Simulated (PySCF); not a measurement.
# O-, O, O+: electron affinity and excitation energies in aug-cc-pCVTZ-DK

Each state of oxygen is computed at each level; their differences give the electron affinity and excitation energy. How far do the methods differ?

The numbers are computed with PySCF 2.14.0 (unrestricted determinants in a Gaussian basis, no spin-orbit coupling in the energies), except any that are marked as measured or tabulated.

## 1. The system

```
Element                                   : oxygen (Z = 8)
Basis                                     : aug-cc-pCVTZ-DK
Hamiltonian                               : the spin-free X2C one-electron Hamiltonian (Gaussian nucleus)
State 1                                   : O-: [He] 2s2 2p5, 2P determinant
State 2                                   : O: [He] 2s1 2p5, high-spin 3P determinant (an excited configuration)
State 3                                   : O: [He] 2s1 2p5, 2s spin antiparallel (an excited configuration)
State 4                                   : O+: [He] 2s2 2p2 3s1, high-spin 4P determinant (an excited configuration)
Needed too, but not shown                 : O [He] 2s2 2p4 (3P), O+ [He] 2s2 2p3 (4S)
Methods                                   : UHF, LDA, PBE, PBE0, r2SCAN, revPBE, BP86, r2SCANh, PW91, MP2
Core shells frozen in the correlated runs : valence: 1s2; valence and next inner shell: nothing (for O-)
```

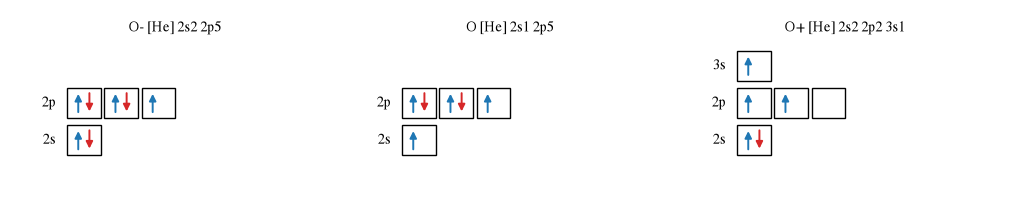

Occupation of the outer shells (arrows by Hund's rule).

The runs were made by one driver on top of PySCF. The scripts below sum up each run's settings (the driver also hands on starting orbitals that pick excited configurations, and frozen orbitals as a list rather than a count), and the logs come from the driver's own runs. The driver starts from symmetry-adapted Hartree-Fock orbitals, holds the occupation by maximum overlap and uses a logarithmic radial grid for functionals, so a plain start would take other cycles.

The integrals over 59 functions and the set-up took 0.27 s of CPU time.

## 2. O-

Level: UHF.

Input file input.py:

```python
from pyscf import gto, scf, dft, mp, cc
import basis_set_exchange as bse
mol = gto.M(atom="O 0 0 0", charge=-1, spin=1, symmetry="D2h",
            basis=gto.basis.parse(bse.get_basis("aug-cc-pCVTZ-DK", elements=["O"], fmt="nwchem")),
            nucmod="G")
mf = scf.UHF(mol).sfx2c1e()
mf.irrep_nelec = {'Ag': (2, 2), 'B1u': (1, 1), 'B2u': (1, 1), 'B3u': (1, 0)}
mf.kernel()
```

The program printed:

```text
damping factor = 0
level_shift factor = 0
DIIS = <class 'pyscf.scf.diis.CDIIS'>
diis_start_cycle = 1
diis_space = 10
diis_damp = 0
SCF conv_tol = 1e-09
SCF conv_tol_grad = None
number electrons alpha = 5  beta = 4
cycle= 1 E= -74.8438938562396  delta_E= -0.00379  |g|= 0.0258  |ddm|= 0.0318
cycle= 2 E= -74.8441601514008  delta_E= -0.000266  |g|= 0.00738  |ddm|= 0.00986
cycle= 3 E= -74.8441931622697  delta_E= -3.3e-05  |g|= 0.00153  |ddm|= 0.00675
cycle= 4 E= -74.844196798639  delta_E= -3.64e-06  |g|= 0.00119  |ddm|= 0.00288
cycle= 5 E= -74.8442002470733  delta_E= -3.45e-06  |g|= 0.000807  |ddm|= 0.00362
cycle= 6 E= -74.8442033837486  delta_E= -3.14e-06  |g|= 0.000215  |ddm|= 0.00728
cycle= 7 E= -74.8442034936109  delta_E= -1.1e-07  |g|= 4.9e-05  |ddm|= 0.00116
cycle= 8 E= -74.8442034987657  delta_E= -5.15e-09  |g|= 6.52e-06  |ddm|= 0.000253
cycle= 9 E= -74.8442034989677  delta_E= -2.02e-10  |g|= 1.68e-06  |ddm|= 5.34e-05
converged SCF energy = -74.8442034989677  <S^2> = 0.7700234  2S+1 = 2.0199242
```

CPU time 1.2 s on a shared host, the integrals not counted.

Orbital energies by shell (radii are means over both spins):

| shell | electrons | mean orbital energy (eV) | spread (eV) | rms radius (bohr) |
| --- | --- | --- | --- | --- |
| 1s α | 1 | -550.76 | 0 | 0.230 |
| 1s β | 1 | -549.66 | 0 | 0.230 |
| 2s α | 1 | -24.796 | 0 | 1.32 |
| 2s β | 1 | -19.915 | 0 | 1.32 |
| 2p α | 3 | -4.762 | 2.530 | 1.76 |
| 2p β | 2 | -2.171 | 0 | 1.76 |

⟨S²⟩ = 0.770, ⟨L²⟩ = 2.03.

Spin-orbit constants on these orbitals (cm⁻¹; bare nucleus, screened nucleus, mean field): 2p 207.4, 155.5, 132.1. To first order in LS coupling the lowest level has J = 3/2 and lies 0.00819 eV below the centre of the term.

Level: LDA.

Changes to input.py:

```diff
@@ -5,3 +5,3 @@
             nucmod="G")
-mf = scf.UHF(mol).sfx2c1e()
+mf = dft.UKS(mol, xc="LDA,VWN").sfx2c1e()
 mf.irrep_nelec = {'Ag': (2, 2), 'B1u': (1, 1), 'B2u': (1, 1), 'B3u': (1, 0)}
```

The program printed:

```text
damping factor = 0
level_shift factor = 0
DIIS = <class 'pyscf.scf.diis.CDIIS'>
diis_start_cycle = 1
diis_space = 10
diis_damp = 0
SCF conv_tol = 1e-09
SCF conv_tol_grad = None
number electrons alpha = 5  beta = 4
XC functionals = LDA,VWN
    P. A. M. Dirac.,  Math. Proc. Cambridge Philos. Soc. 26, 376 (1930)
    F. Bloch.,  Z. Phys. 57, 545 (1929)
    S. H. Vosko, L. Wilk, and M. Nusair.,  Can. J. Phys. 58, 1200 (1980)
cycle= 1 E= -74.6376291768818  delta_E= -0.00321  |g|= 0.17  |ddm|= 0.413
cycle= 2 E= -74.5673377886511  delta_E= 0.0703  |g|= 0.459  |ddm|= 0.729
cycle= 3 E= -74.650708549286  delta_E= -0.0834  |g|= 0.0557  |ddm|= 0.472
cycle= 4 E= -74.6523350416295  delta_E= -0.00163  |g|= 0.00464  |ddm|= 0.075
cycle= 5 E= -74.6523457548332  delta_E= -1.07e-05  |g|= 0.000398  |ddm|= 0.00606
cycle= 6 E= -74.6523459611886  delta_E= -2.06e-07  |g|= 0.000192  |ddm|= 0.00182
cycle= 7 E= -74.6523459773067  delta_E= -1.61e-08  |g|= 1.8e-05  |ddm|= 0.000197
cycle= 8 E= -74.6523459774545  delta_E= -1.48e-10  |g|= 6.61e-07  |ddm|= 1.97e-05
converged SCF energy = -74.6523459774545  <S^2> = 0.75815979  2S+1 = 2.0081432
```

It used 0.51 s of CPU time after the integrals (shared host).

At LDA the highest occupied level has a positive energy, so only the finite basis holds that electron; in a density functional this comes from self-interaction and does not mean that the real anion is unbound.

Level: PBE.

Changes to input.py:

```diff
@@ -5,3 +5,3 @@
             nucmod="G")
-mf = dft.UKS(mol, xc="LDA,VWN").sfx2c1e()
+mf = dft.UKS(mol, xc="PBE").sfx2c1e()
 mf.irrep_nelec = {'Ag': (2, 2), 'B1u': (1, 1), 'B2u': (1, 1), 'B3u': (1, 0)}
```

The program printed:

```text
damping factor = 0
level_shift factor = 0
DIIS = <class 'pyscf.scf.diis.CDIIS'>
diis_start_cycle = 1
diis_space = 10
diis_damp = 0
SCF conv_tol = 1e-09
SCF conv_tol_grad = None
number electrons alpha = 5  beta = 4
XC functionals = PBE
    J. P. Perdew, K. Burke, and M. Ernzerhof.,  Phys. Rev. Lett. 77, 3865 (1996)
    J. P. Perdew, K. Burke, and M. Ernzerhof.,  Phys. Rev. Lett. 78, 1396 (1997)
    J. P. Perdew, K. Burke, and M. Ernzerhof.,  Phys. Rev. Lett. 77, 3865 (1996)
    J. P. Perdew, K. Burke, and M. Ernzerhof.,  Phys. Rev. Lett. 78, 1396 (1997)
cycle= 1 E= -75.1166395287637  delta_E= -0.00376  |g|= 0.137  |ddm|= 0.392
cycle= 2 E= -75.064824338711  delta_E= 0.0518  |g|= 0.386  |ddm|= 0.618
cycle= 3 E= -75.1259234919478  delta_E= -0.0611  |g|= 0.0512  |ddm|= 0.392
cycle= 4 E= -75.1272824480991  delta_E= -0.00136  |g|= 0.00143  |ddm|= 0.0637
cycle= 5 E= -75.1272862588601  delta_E= -3.81e-06  |g|= 0.00024  |ddm|= 0.00681
cycle= 6 E= -75.1272863478485  delta_E= -8.9e-08  |g|= 2.6e-05  |ddm|= 0.00119
cycle= 7 E= -75.1272863481649  delta_E= -3.16e-10  |g|= 9.11e-07  |ddm|= 3.91e-05
converged SCF energy = -75.1272863481649  <S^2> = 0.75551899  2S+1 = 2.0055114
```

It used 0.71 s of CPU time after the integrals (shared host).

At PBE the highest occupied level has a positive energy, so only the finite basis holds that electron; in a density functional this comes from self-interaction and does not mean that the real anion is unbound.

Level: PBE0.

Changes to input.py:

```diff
@@ -5,3 +5,3 @@
             nucmod="G")
-mf = dft.UKS(mol, xc="PBE").sfx2c1e()
+mf = dft.UKS(mol, xc="PBE0").sfx2c1e()
 mf.irrep_nelec = {'Ag': (2, 2), 'B1u': (1, 1), 'B2u': (1, 1), 'B3u': (1, 0)}
```

The program printed:

```text
damping factor = 0
level_shift factor = 0
DIIS = <class 'pyscf.scf.diis.CDIIS'>
diis_start_cycle = 1
diis_space = 10
diis_damp = 0
SCF conv_tol = 1e-09
SCF conv_tol_grad = None
number electrons alpha = 5  beta = 4
XC functionals = PBE0
    C. Adamo and V. Barone.,  J. Chem. Phys. 110, 6158 (1999)
    M. Ernzerhof and G. E. Scuseria.,  J. Chem. Phys. 110, 5029 (1999)
cycle= 1 E= -75.1199220523146  delta_E= -0.00724  |g|= 0.0383  |ddm|= 0.199
cycle= 2 E= -75.1185558000602  delta_E= 0.00137  |g|= 0.0749  |ddm|= 0.128
cycle= 3 E= -75.120795007522  delta_E= -0.00224  |g|= 0.00646  |ddm|= 0.0771
cycle= 4 E= -75.1208412376228  delta_E= -4.62e-05  |g|= 0.00212  |ddm|= 0.0159
cycle= 5 E= -75.1208523574087  delta_E= -1.11e-05  |g|= 0.000433  |ddm|= 0.0114
cycle= 6 E= -75.1208527281749  delta_E= -3.71e-07  |g|= 1.64e-05  |ddm|= 0.0024
cycle= 7 E= -75.1208527283753  delta_E= -2e-10  |g|= 1.34e-06  |ddm|= 4.81e-05
converged SCF energy = -75.1208527283753  <S^2> = 0.7567637  2S+1 = 2.0067523
```

CPU time 0.9 s on a shared host, the integrals not counted.

At PBE0 the highest occupied level has a positive energy, so only the finite basis holds that electron; in a density functional this comes from self-interaction and does not mean that the real anion is unbound.

Level: r2SCAN.

Changes to input.py:

```diff
@@ -5,3 +5,3 @@
             nucmod="G")
-mf = dft.UKS(mol, xc="PBE0").sfx2c1e()
+mf = dft.UKS(mol, xc="R2SCAN").sfx2c1e()
 mf.irrep_nelec = {'Ag': (2, 2), 'B1u': (1, 1), 'B2u': (1, 1), 'B3u': (1, 0)}
```

The program printed:

```text
damping factor = 0
level_shift factor = 0
DIIS = <class 'pyscf.scf.diis.CDIIS'>
diis_start_cycle = 1
diis_space = 10
diis_damp = 0
SCF conv_tol = 1e-09
SCF conv_tol_grad = None
number electrons alpha = 5  beta = 4
XC functionals = R2SCAN
    J. W. Furness, A. D. Kaplan, J. Ning, J. P. Perdew, and J. Sun.,  J. Phys. Chem. Lett. 11, 8208-8215 (2020)
    J. W. Furness, A. D. Kaplan, J. Ning, J. P. Perdew, and J. Sun.,  J. Phys. Chem. Lett. 11, 9248-9248 (2020)
    J. W. Furness, A. D. Kaplan, J. Ning, J. P. Perdew, and J. Sun.,  J. Phys. Chem. Lett. 11, 8208-8215 (2020)
    J. W. Furness, A. D. Kaplan, J. Ning, J. P. Perdew, and J. Sun.,  J. Phys. Chem. Lett. 11, 9248-9248 (2020)
cycle= 1 E= -75.1642954731272  delta_E= -0.00798  |g|= 0.0533  |ddm|= 0.238
cycle= 2 E= -75.1588059691709  delta_E= 0.00549  |g|= 0.131  |ddm|= 0.208
cycle= 3 E= -75.165801342836  delta_E= -0.007  |g|= 0.0119  |ddm|= 0.134
cycle= 4 E= -75.1658820440679  delta_E= -8.07e-05  |g|= 0.00222  |ddm|= 0.0183
cycle= 5 E= -75.1658903075107  delta_E= -8.26e-06  |g|= 0.000594  |ddm|= 0.00915
cycle= 6 E= -75.1658908577298  delta_E= -5.5e-07  |g|= 2.35e-05  |ddm|= 0.00285
cycle= 7 E= -75.1658908589015  delta_E= -1.17e-09  |g|= 2.61e-06  |ddm|= 0.000144
cycle= 8 E= -75.1658908589053  delta_E= -3.84e-12  |g|= 2.63e-07  |ddm|= 4.14e-06
converged SCF energy = -75.1658908589053  <S^2> = 0.75925538  2S+1 = 2.0092341
```

CPU time 1.5 s on a shared host, the integrals not counted.

At r2SCAN the highest occupied level has a positive energy, so only the finite basis holds that electron; in a density functional this comes from self-interaction and does not mean that the real anion is unbound.

Level: revPBE.

Changes to input.py:

```diff
@@ -5,3 +5,3 @@
             nucmod="G")
-mf = dft.UKS(mol, xc="R2SCAN").sfx2c1e()
+mf = dft.UKS(mol, xc="PBE_R,PBE").sfx2c1e()
 mf.irrep_nelec = {'Ag': (2, 2), 'B1u': (1, 1), 'B2u': (1, 1), 'B3u': (1, 0)}
```

The program printed:

```text
damping factor = 0
level_shift factor = 0
DIIS = <class 'pyscf.scf.diis.CDIIS'>
diis_start_cycle = 1
diis_space = 10
diis_damp = 0
SCF conv_tol = 1e-09
SCF conv_tol_grad = None
number electrons alpha = 5  beta = 4
XC functionals = PBE_R,PBE
    Y. Zhang and W. Yang.,  Phys. Rev. Lett. 80, 890 (1998)
    J. P. Perdew, K. Burke, and M. Ernzerhof.,  Phys. Rev. Lett. 77, 3865 (1996)
    J. P. Perdew, K. Burke, and M. Ernzerhof.,  Phys. Rev. Lett. 78, 1396 (1997)
cycle= 1 E= -75.1743153620316  delta_E= -0.00238  |g|= 0.139  |ddm|= 0.391
cycle= 2 E= -75.1225122975853  delta_E= 0.0518  |g|= 0.385  |ddm|= 0.623
cycle= 3 E= -75.1839591896471  delta_E= -0.0614  |g|= 0.0505  |ddm|= 0.394
cycle= 4 E= -75.1852779199993  delta_E= -0.00132  |g|= 0.00149  |ddm|= 0.0615
cycle= 5 E= -75.1852817900495  delta_E= -3.87e-06  |g|= 0.000242  |ddm|= 0.00675
cycle= 6 E= -75.1852818855788  delta_E= -9.55e-08  |g|= 1.56e-05  |ddm|= 0.00119
cycle= 7 E= -75.1852818857443  delta_E= -1.66e-10  |g|= 3.35e-06  |ddm|= 5.1e-05
converged SCF energy = -75.1852818857443  <S^2> = 0.75587952  2S+1 = 2.0058709
```

CPU time 0.64 s on a shared host, the integrals not counted.

At revPBE the highest occupied level has a positive energy, so only the finite basis holds that electron; in a density functional this comes from self-interaction and does not mean that the real anion is unbound.

Level: BP86.

Changes to input.py:

```diff
@@ -5,3 +5,3 @@
             nucmod="G")
-mf = dft.UKS(mol, xc="PBE_R,PBE").sfx2c1e()
+mf = dft.UKS(mol, xc="B88,P86").sfx2c1e()
 mf.irrep_nelec = {'Ag': (2, 2), 'B1u': (1, 1), 'B2u': (1, 1), 'B3u': (1, 0)}
```

The program printed:

```text
damping factor = 0
level_shift factor = 0
DIIS = <class 'pyscf.scf.diis.CDIIS'>
diis_start_cycle = 1
diis_space = 10
diis_damp = 0
SCF conv_tol = 1e-09
SCF conv_tol_grad = None
number electrons alpha = 5  beta = 4
XC functionals = B88,P86
    A. D. Becke.,  Phys. Rev. A 38, 3098 (1988)
    J. P. Perdew.,  Phys. Rev. B 33, 8822 (1986)
cycle= 1 E= -75.1999963408306  delta_E= -0.00573  |g|= 0.125  |ddm|= 0.369
cycle= 2 E= -75.1569626501928  delta_E= 0.043  |g|= 0.353  |ddm|= 0.558
cycle= 3 E= -75.2075523184918  delta_E= -0.0506  |g|= 0.0449  |ddm|= 0.358
cycle= 4 E= -75.2085918151215  delta_E= -0.00104  |g|= 0.00175  |ddm|= 0.0568
cycle= 5 E= -75.2085960224637  delta_E= -4.21e-06  |g|= 0.000258  |ddm|= 0.00703
cycle= 6 E= -75.2085960910556  delta_E= -6.86e-08  |g|= 8.23e-05  |ddm|= 0.000958
cycle= 7 E= -75.2085960942875  delta_E= -3.23e-09  |g|= 2.07e-06  |ddm|= 9.6e-05
cycle= 8 E= -75.2085960942895  delta_E= -1.99e-12  |g|= 3.18e-07  |ddm|= 3.03e-06
converged SCF energy = -75.2085960942895  <S^2> = 0.75544224  2S+1 = 2.0054349
```

CPU time 0.88 s on a shared host, the integrals not counted.

At BP86 the highest occupied level has a positive energy, so only the finite basis holds that electron; in a density functional this comes from self-interaction and does not mean that the real anion is unbound.

Level: r2SCANh.

Changes to input.py:

```diff
@@ -5,3 +5,3 @@
             nucmod="G")
-mf = dft.UKS(mol, xc="B88,P86").sfx2c1e()
+mf = dft.UKS(mol, xc="HYB_MGGA_XC_R2SCANH").sfx2c1e()
 mf.irrep_nelec = {'Ag': (2, 2), 'B1u': (1, 1), 'B2u': (1, 1), 'B3u': (1, 0)}
```

The program printed:

```text
damping factor = 0
level_shift factor = 0
DIIS = <class 'pyscf.scf.diis.CDIIS'>
diis_start_cycle = 1
diis_space = 10
diis_damp = 0
SCF conv_tol = 1e-09
SCF conv_tol_grad = None
number electrons alpha = 5  beta = 4
XC functionals = HYB_MGGA_XC_R2SCANH
    M. Bursch, H. Neugebauer, S. Ehlert, and S. Grimme.,  J. Chem. Phys. 156, 134105 (2022)
cycle= 1 E= -75.159734456746  delta_E= -0.00747  |g|= 0.0361  |ddm|= 0.197
cycle= 2 E= -75.1582913352697  delta_E= 0.00144  |g|= 0.0734  |ddm|= 0.121
cycle= 3 E= -75.1604582225561  delta_E= -0.00217  |g|= 0.00554  |ddm|= 0.0767
cycle= 4 E= -75.1604927346171  delta_E= -3.45e-05  |g|= 0.00201  |ddm|= 0.0137
cycle= 5 E= -75.1605022827632  delta_E= -9.55e-06  |g|= 0.00063  |ddm|= 0.00993
cycle= 6 E= -75.1605030645184  delta_E= -7.82e-07  |g|= 2.06e-05  |ddm|= 0.00356
cycle= 7 E= -75.1605030654527  delta_E= -9.34e-10  |g|= 3.47e-06  |ddm|= 0.000121
converged SCF energy = -75.1605030654527  <S^2> = 0.75944568  2S+1 = 2.0094235
```

CPU time 1.8 s on a shared host, the integrals not counted.

At r2SCANh the highest occupied level has a positive energy, so only the finite basis holds that electron; in a density functional this comes from self-interaction and does not mean that the real anion is unbound.

Level: PW91.

Changes to input.py:

```diff
@@ -5,3 +5,3 @@
             nucmod="G")
-mf = dft.UKS(mol, xc="HYB_MGGA_XC_R2SCANH").sfx2c1e()
+mf = dft.UKS(mol, xc="PW91,PW91").sfx2c1e()
 mf.irrep_nelec = {'Ag': (2, 2), 'B1u': (1, 1), 'B2u': (1, 1), 'B3u': (1, 0)}
```

The program printed:

```text
damping factor = 0
level_shift factor = 0
DIIS = <class 'pyscf.scf.diis.CDIIS'>
diis_start_cycle = 1
diis_space = 10
diis_damp = 0
SCF conv_tol = 1e-09
SCF conv_tol_grad = None
number electrons alpha = 5  beta = 4
XC functionals = PW91,PW91
    J. P. Perdew. In P. Ziesche and H. Eschrig, editors, Proceedings of the 75. WE-Heraeus-Seminar and 21st Annual International Symposium on Electronic Structure of Solids, 11. Berlin, 1991. Akademie Verlag.
    J. P. Perdew, J. A. Chevary, S. H. Vosko, K. A. Jackson, M. R. Pederson, D. J. Singh, and C. Fiolhais.,  Phys. Rev. B 46, 6671 (1992)
    J. P. Perdew, J. A. Chevary, S. H. Vosko, K. A. Jackson, M. R. Pederson, D. J. Singh, and C. Fiolhais.,  Phys. Rev. B 48, 4978 (1993)
    J. P. Perdew. In P. Ziesche and H. Eschrig, editors, Proceedings of the 75. WE-Heraeus-Seminar and 21st Annual International Symposium on Electronic Structure of Solids, 11. Berlin, 1991. Akademie Verlag.
    J. P. Perdew, J. A. Chevary, S. H. Vosko, K. A. Jackson, M. R. Pederson, D. J. Singh, and C. Fiolhais.,  Phys. Rev. B 46, 6671 (1992)
    J. P. Perdew, J. A. Chevary, S. H. Vosko, K. A. Jackson, M. R. Pederson, D. J. Singh, and C. Fiolhais.,  Phys. Rev. B 48, 4978 (1993)
cycle= 1 E= -75.17427018957  delta_E= -0.00597  |g|= 0.12  |ddm|= 0.394
cycle= 2 E= -75.1319032833982  delta_E= 0.0424  |g|= 0.348  |ddm|= 0.562
cycle= 3 E= -75.181713080335  delta_E= -0.0498  |g|= 0.0509  |ddm|= 0.349
cycle= 4 E= -75.1830262942618  delta_E= -0.00131  |g|= 0.00214  |ddm|= 0.0593
cycle= 5 E= -75.1830304856861  delta_E= -4.19e-06  |g|= 0.000473  |ddm|= 0.00603
cycle= 6 E= -75.1830306804929  delta_E= -1.95e-07  |g|= 2.2e-05  |ddm|= 0.00133
cycle= 7 E= -75.1830306808416  delta_E= -3.49e-10  |g|= 4.98e-06  |ddm|= 6.29e-05
converged SCF energy = -75.1830306808416  <S^2> = 0.75530954  2S+1 = 2.0053025
```

CPU time 0.79 s on a shared host, the integrals not counted.

At PW91 the highest occupied level has a positive energy, so only the finite basis holds that electron; in a density functional this comes from self-interaction and does not mean that the real anion is unbound.

## 3. O-, continued

Level: MP2 (valence).

Changes to input.py since step 2:

```diff
@@ -5,4 +5,5 @@
             nucmod="G")
-mf = dft.UKS(mol, xc="PW91,PW91").sfx2c1e()
+mf = scf.UHF(mol).sfx2c1e()
 mf.irrep_nelec = {'Ag': (2, 2), 'B1u': (1, 1), 'B2u': (1, 1), 'B3u': (1, 0)}
 mf.kernel()
+mp.UMP2(mf, frozen=1).kernel()
```

The driver printed no log here.

CPU time 0.19 s on a shared host, the integrals not counted.

With 7 electrons correlated, the MP2 correlation energy is -0.22290 hartree (-0.05529 same spin, -0.16761 opposite spin); the SCS form gives -0.21956. Largest pairs of shells: 2p-2p -0.1355, 2s-2p -0.0760, 2s-2s -0.0114.

Level: MP2 (valence and next inner shell).

Changes to input.py:

```diff
@@ -8,2 +8,2 @@
 mf.kernel()
-mp.UMP2(mf, frozen=1).kernel()
+mp.UMP2(mf, frozen=0).kernel()
```

No log was kept for this step.

It used 0.2 s of CPU time after the integrals (shared host).

With 9 electrons correlated, the MP2 correlation energy is -0.27512 hartree (-0.06164 same spin, -0.21348 opposite spin); the SCS form gives -0.27672. Largest pairs of shells: 2p-2p -0.1355, 2s-2p -0.0760, 1s-1s -0.0357, 1s-2p -0.0118, 2s-2s -0.0114.

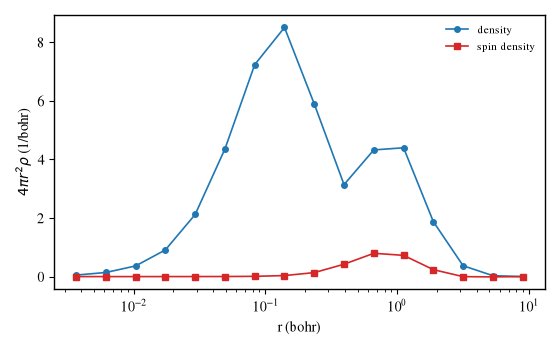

Radial density 4πr²ρ of O- at UHF, at 16 stored radii joined by straight lines.

(Part 1 of 4 ends here.)
